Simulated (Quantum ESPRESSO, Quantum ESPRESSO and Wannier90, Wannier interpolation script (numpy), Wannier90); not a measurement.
## Turning the moments of 1T MoBrI monolayer

Aim: see how the Hall vector of 1T MoBrI monolayer follows the direction of the moments.

Program: Quantum ESPRESSO and Wannier90. Level of theory: PBE, plane waves, spinors with spin–orbit coupling; Wannier interpolation. Results are calculated unless marked as measured.

## Step 1: Set-up

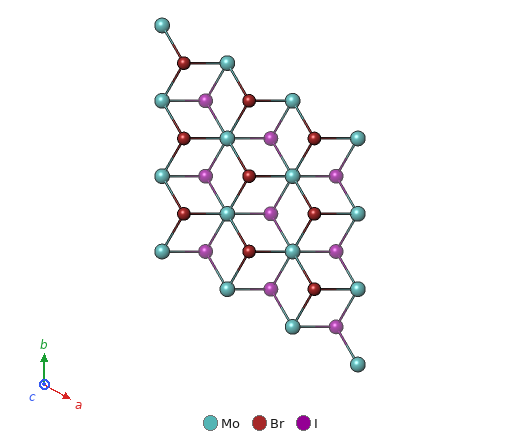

Start, viewed from above; molybdenum teal, bromine red, iodine purple. 3×3×1 cells are drawn. Some periodic images of atoms are drawn too.

The cell holds 3 atoms: 1 Mo, 1 Br and 1 I. Its edges and angles: a = 3.890 Å, b = 3.890 Å, c = 16.260 Å, α = 90.0°, β = 90.0°, γ = 120.0°. own sheet built from covalent radii, 13 A of vacuum; start for a relaxation. Vacuum lies along c.

 

## Step 2: Coarse relaxation

The built sheet is only a guess, so atoms and in-plane cell are relaxed first, cheaply: no spin–orbit coupling and a coarse mesh. The height of the cell is held.

The input, relax.in:

```
&control
  calculation = 'vc-relax', prefix = 'w', outdir = './tmp', pseudo_dir = './pseudo', forc_conv_thr = 2e-03, etot_conv_thr = 1e-5, nstep = 45
/
&system
  ibrav = 0, nat = 3, ntyp = 3
  ecutwfc = 72
  occupations = 'smearing', smearing = 'fd', degauss = 0.003675
  nspin = 2
  starting_magnetization(1) = 0.214
/
&electrons
  conv_thr = 1e-09, mixing_beta = 0.4, electron_maxstep = 100
/
&ions
/
&cell
  cell_dofree = '2Dxy', press_conv_thr = 2.0
/
CELL_PARAMETERS angstrom
 3.8896200000 0.0000000000 0.0000000000
 -1.9448100000 3.3685100000 0.0000000000
 0.0000000000 0.0000000000 16.2600000000
ATOMIC_SPECIES
 Mo 1.0 Mo.upf
 Br 1.0 Br.upf
 I 1.0 I.upf
ATOMIC_POSITIONS crystal
 Mo 0.0000000000 0.0000000000 0.5065031600
 Br 0.3333333300 0.6666666700 0.5970418200
 I 0.6666666700 0.3333333300 0.3964550300
K_POINTS automatic
 5 5 1 0 0 0
```

On the command line:

```console
$ OMP_NUM_THREADS=1 mpirun -n 4 pw.x -nk 4 -in relax.in > relax.out
```

The log of the run:

```text
[excerpt: banner, timings and solver notes left out]
Program PWSCF v.7.5 starts
     bravais-lattice index     =            0
     lattice parameter (alat)  =       7.3503  a.u.
     unit-cell volume          =    1437.6798 (a.u.)^3
     number of atoms/cell      =            3
     number of atomic types    =            3
     number of electrons       =        28.00
     number of Kohn-Sham states=           18
[...]
Called by *egterg:
     Called by h_psi:
                                        0.00s GPU  (    1114 calls)
     General routines
     Parallel routines
=------------------------------------------------------------------------------=
   JOB DONE.
=------------------------------------------------------------------------------=
=------------------------------------------------------------------------------=
   JOB DONE.
=------------------------------------------------------------------------------=
[key lines of the parts left out:]
!    total energy              =    -197.87339745 Ry
total magnetization       =     2.00 Bohr mag/cell
the Fermi energy is     1.3704 ev
convergence has been achieved in  16 iterations
```

Elapsed: 4.2 min, on 4 MPI ranks of Arm Neoverse N1, shared host; 17 min of CPU time.

Over 6 geometries the lattice constant goes from 3.890 to 3.861 Å and the thickness between the outer atoms from 3.26 to 3.16 Å; the total force ends at 0.025 eV/Å.

## Step 3: Relaxation

A finer mesh and a tighter force limit carry the relaxation on; a new start also renews the basis for the changed cell.

The input, relax.in:

```
&control
  calculation = 'vc-relax', prefix = 'w', outdir = './tmp', pseudo_dir = './pseudo', forc_conv_thr = 4e-04, etot_conv_thr = 1e-5, nstep = 45
/
&system
  ibrav = 0, nat = 3, ntyp = 3
  ecutwfc = 72
  occupations = 'smearing', smearing = 'fd', degauss = 0.003675
  nspin = 2
  starting_magnetization(1) = 0.214
/
&electrons
  conv_thr = 1e-09, mixing_beta = 0.4, electron_maxstep = 100
/
&ions
/
&cell
  cell_dofree = '2Dxy', press_conv_thr = 0.5
/
CELL_PARAMETERS angstrom
 3.8605729216 0.0000000000 0.0000000000
 -1.9302864608 3.3433542233 0.0000000000
 0.0000000000 0.0000000000 16.2600000000
ATOMIC_SPECIES
 Mo 1.0 Mo.upf
 Br 1.0 Br.upf
 I 1.0 I.upf
ATOMIC_POSITIONS crystal
 Mo 0.0000000000 0.0000000000 0.5036363492
 Br 0.3333333333 0.6666666667 0.5953419088
 I 0.6666666667 0.3333333333 0.4010217520
K_POINTS automatic
 7 7 1 0 0 0
```

The log of the run:

```text
[excerpt: banner, timings and solver notes left out]
[banner, memory and clock lines left out]
     bravais-lattice index     =            0
     lattice parameter (alat)  =       7.2954  a.u.
     unit-cell volume          =    1416.2871 (a.u.)^3
     number of atoms/cell      =            3
     number of atomic types    =            3
     number of electrons       =        28.00
[...]
-0.00000020  -0.00000000   0.00000000           -0.03       -0.00        0.00
   0.00000000  -0.00000020   0.00000000            0.00       -0.03        0.00
   0.00000000   0.00000000  -0.00000441            0.00        0.00       -0.65
     XML data file, charge density, pseudopotentials, collected wavefunctions
                                        0.00s GPU  (    2081 calls)
                                        0.00s GPU  (    2081 calls)
[key lines of the parts left out:]
!    total energy              =    -197.87454193 Ry
total magnetization       =     2.00 Bohr mag/cell
the Fermi energy is     1.3428 ev
convergence has been achieved in  16 iterations
```

Run time: 7.3 min. Hardware: 4 MPI ranks.

Over 11 geometries the lattice constant goes from 3.861 to 3.872 Å and the thickness between the outer atoms from 3.16 to 3.15 Å; the total force ends at 0.012 eV/Å.

## Step 4: Self-consistent run, Quantum ESPRESSO

Anomalous and spin Hall currents need spin–orbit coupling here, so the states are spinors from the start. The run fixes the density and the energy scale for the windows of the Wannier step. With the coupling on, the direction of the moments lowers the symmetry and decides which components may be finite.

Starting order: parallel moments, majority spin along (0.00, 0.00, 1.00).

The input, scf.in:

```
&control
  calculation = 'scf', prefix = 'w', outdir = './tmp', pseudo_dir = './pseudo'
/
&system
  ibrav = 0, nat = 3, ntyp = 3
  ecutwfc = 68
  occupations = 'smearing', smearing = 'fd', degauss = 0.003675
  nbnd = 39
  noncolin = .true., lspinorb = .true.
  starting_magnetization(1) = 0.214, angle1(1) = 0.0000, angle2(1) = 0.0000
/
&electrons
  conv_thr = 1e-09, mixing_beta = 0.4, mixing_mode = 'plain', electron_maxstep = 100
/
CELL_PARAMETERS angstrom
 3.87219146 0.00000000 0.00000000
 -1.93609573 3.35341617 0.00000000
 0.00000000 0.00000000 16.26000000
ATOMIC_SPECIES
 Mo 1.0 Mo.upf
 Br 1.0 Br.upf
 I 1.0 I.upf
ATOMIC_POSITIONS crystal
 Mo 0.00000000 0.00000000 0.50303527
 Br 0.33333333 0.66666667 0.59539228
 I 0.66666667 0.33333333 0.40157246
K_POINTS automatic
 6 6 1 0 0 0
```

On the command line:

```console
$ OMP_NUM_THREADS=1 mpirun -n 4 pw.x -nk 4 -in scf.in > scf.out
```

The log of the run:

```text
[excerpt: banner, timings and solver notes left out]
[banner, memory and clock lines left out]
     bravais-lattice index     =            0
     lattice parameter (alat)  =       7.3174  a.u.
     unit-cell volume          =    1424.8246 (a.u.)^3
     number of atoms/cell      =            3
     number of atomic types    =            3
     number of electrons       =        28.00
[...]
xc contribution           =     -38.99545295 Ry
     ewald contribution        =     160.48787076 Ry
     total magnetization       =    -0.00     0.00     1.99 Bohr mag/cell
     absolute magnetization    =     2.06 Bohr mag/cell
     convergence has been achieved in  12 iterations
     XML data file, charge density, pseudopotentials, collected wavefunctions
                                        0.00s GPU  (     233 calls)
                                        0.00s GPU  (     233 calls)
[key lines of the parts left out:]
!    total energy              =    -197.88439850 Ry
the Fermi energy is     1.3374 ev
```

Run time: 2.4 min. Hardware: 4 MPI ranks.

Numbers from this step:

- Fermi energy: 1.337 eV
- magnetization: 0, 0, 1.99 μB
- absolute magnetization: 2.06 μB

The run ends ferromagnetic, in the typed pattern.

## Step 5: Non-self-consistent run

This interface needs every point of a uniform mesh, without symmetry, and many empty states for the outer window.

The input, nscf.in:

```
&control
  calculation = 'nscf', prefix = 'w', outdir = './tmp', pseudo_dir = './pseudo', verbosity = 'low'
/
&system
  ibrav = 0, nat = 3, ntyp = 3
  ecutwfc = 68
  occupations = 'smearing', smearing = 'fd', degauss = 0.003675
  nbnd = 102
  noncolin = .true., lspinorb = .true.
  starting_magnetization(1) = 0.214, angle1(1) = 0.0000, angle2(1) = 0.0000
  nosym = .true., noinv = .true.
/
&electrons
  conv_thr = 1e-09, mixing_beta = 0.4, mixing_mode = 'plain', electron_maxstep = 100, diago_full_acc = .true.
/
CELL_PARAMETERS angstrom
 3.87219146 0.00000000 0.00000000
 -1.93609573 3.35341617 0.00000000
 0.00000000 0.00000000 16.26000000
ATOMIC_SPECIES
 Mo 1.0 Mo.upf
 Br 1.0 Br.upf
 I 1.0 I.upf
ATOMIC_POSITIONS crystal
 Mo 0.00000000 0.00000000 0.50303527
 Br 0.33333333 0.66666667 0.59539228
 I 0.66666667 0.33333333 0.40157246
K_POINTS crystal
16
 0.0000000000 0.0000000000 0.0000000000 0.06250000
 0.0000000000 0.2500000000 0.0000000000 0.06250000
 0.0000000000 0.5000000000 0.0000000000 0.06250000
 ... (the rest of the uniform mesh)
```

On the command line:

```console
$ OMP_NUM_THREADS=1 mpirun -n 4 pw.x -nk 4 -in nscf.in > nscf.out
```

The log of the run:

```text
[excerpt: banner, timings and solver notes left out]
[banner, memory and clock lines left out]
     bravais-lattice index     =            0
     lattice parameter (alat)  =       7.3174  a.u.
     unit-cell volume          =    1424.8246 (a.u.)^3
     number of atoms/cell      =            3
     number of atomic types    =            3
     number of electrons       =        28.00
     number of Kohn-Sham states=          102
     kinetic-energy cutoff     =      68.0000  Ry
     charge density cutoff     =     272.0000  Ry
[...]
11.5283  11.5949  11.6642  11.7357  12.0929  12.1726  12.4591  12.6206
    13.7114  13.8002  14.1961  14.3277  14.3364  14.4120  14.6321  14.7860
    15.0936  15.2245  15.2772  15.4090  15.5968  15.7156  15.9432  16.0359
    16.2803  16.3938  16.5473  16.6985  17.0478  17.2007  17.6871  17.8209
    18.0305  18.1489  18.1788  18.3430  19.1789  19.2760
     the Fermi energy is     1.4571 ev
     (compare with:     1.3374 eV, computed in scf)
     XML data file, pseudopotentials, collected wavefunctions
                                        0.00s GPU  (     317 calls)
                                        0.00s GPU  (     317 calls)
```

Elapsed: 8.5 min, on 4 MPI ranks.

## Step 6: Overlaps, projections and spin matrices

Overlaps between neighbouring points give spreads and the position operator; the spin matrices serve the spin current.

The input, pw2wan.in:

```
&inputpp
  outdir = './tmp', prefix = 'w', seedname = 'w'
  write_mmn = .true., write_amn = .true., write_spn = .true., spn_formatted = .true.
/
```

On the command line:

```console
$ OMP_NUM_THREADS=1 mpirun -n 4 pw2wannier90.x -in pw2wan.in > pw2wannier90.out
```

The log of the run:

```text
[excerpt: banner, timings and solver notes left out]
[banner, memory and clock lines left out]
     Reading nscf_save data
     ./tmp/w.save/
     IMPORTANT: XC functional enforced from input :
     Exchange-correlation= PBE
                           (   1   4   3   4   0   0   0)
     Any further DFT definition will be discarded
     Please, verify this is what you really want
     Reading collected, re-writing distributed wavefunctions
      Spin CASE ( non-collinear )
  Wannier mode is: standalone
  -----------------
  *** Reading nnkp
  -----------------
[...]
0.000000    0.000000    2.112352  2  1  1    1.000000
[... cut ...]
  *** Compute  A projections
  Number of local k points =       16
  AMN calculated
  ---------------
  *** Compute  M
  ---------------
  Number of local k points =       16
  MMN calculated
  ------------------
  *** Compute  Spin
  ------------------
  Number of local k points =       16
  SPIN calculated
  *** Orbital terms are not computed
  *** SHC terms are not computed
  ----------------
  *** Write bands
  ----------------
  *** Plot info is not printed
  *** Parity info is not printed
  ------------
  *** Stop pp
  ------------
     Internal routines:
     Internal routines:
```

Run time: 62 s. Hardware: 4 MPI ranks.

## Step 7: Wannier90

The subspace is chosen for smoothness across the zone with the frozen states kept; with no localisation steps the functions are the projections of the trial orbitals on that subspace.

The input, w.win:

```
num_wann = 28
num_bands = 94
exclude_bands = 1-8
dis_win_max = 17.79
dis_froz_max = 4.34
dis_num_iter = 100
dis_conv_tol = 1e-7
dis_mix_ratio = 0.8
num_iter = 0
conv_tol = 1e-6
conv_window = 4
num_print_cycles = 50
guiding_centres = true
spinors = true
spn_formatted = true
write_u_matrices = true
begin projections
f=0.000000,0.000000,0.503035:s;d
f=0.333333,0.666667,0.595392:s;p
f=0.666667,0.333333,0.401572:s;p
end projections
begin unit_cell_cart
ang
 3.87219146 0.00000000 0.00000000
 -1.93609573 3.35341617 0.00000000
 0.00000000 0.00000000 16.26000000
end unit_cell_cart
begin atoms_frac
Mo 0.00000000 0.00000000 0.50303527
Br 0.33333333 0.66666667 0.59539228
I 0.66666667 0.33333333 0.40157246
end atoms_frac
mp_grid = 4 4 1
begin kpoints
 0.0000000000 0.0000000000 0.0000000000
 0.0000000000 0.2500000000 0.0000000000
 0.0000000000 0.5000000000 0.0000000000
 ... (the rest of the uniform mesh)
end kpoints
```

On the command line:

```console
$ OMP_NUM_THREADS=1 mpirun -n 4 wannier90.x w > wannier90.out
```

The log of the run:

```text
[excerpt: banners, tables of k-points and intermediate centres left out]
                                    SYSTEM
                                    ------
                              Lattice Vectors (Ang)
                    a_1     3.872191   0.000000   0.000000
                    a_2    -1.936096   3.353416   0.000000
                    a_3     0.000000   0.000000  16.260000
                   Unit Cell Volume:     211.13723  (Ang^3)
                        Reciprocal-Space Vectors (Ang^-1)
                    b_1     1.622643   0.936834  -0.000000
[...]
 All done: wannier90 exiting
```

Wannier90's subspace iteration was stopped at its cap, which is common practice; the check of the interpolation is the first test of the model.

Read from the output:

```
gauge-invariant spread : 38.70 Å²
diagonal spread        : 0.3023 Å²
off-diagonal spread    : 12.69 Å²
total spread           : 51.70 Å²
```

Interpolated by postw90 (geninterp) along a path through the zone, the model misses the run's bands near the Fermi energy by 24 meV r.m.s. (110 meV at most).

(Continued in part 2 of 2.)

[Logs and program files are shortened in this print: banners, set-up blocks, solver, clock and traceback lines can be left out without a mark of their own.]

[Logs are printed without paths, hosts, clocks, repeated set-up lines and the standing remarks that a program may print on its own settings, such as how far it seeks lower states.]

[Hosts, paths, dates, database ids (printed as entryN), source tags and the programs' standing remarks are cut or masked in the printed files.]

[Where a cell is said to come from a database of computed structures, the database is the Materials Project.]

[Lattice constants of own cells that a recipe calls measured were typed without a cited source.]
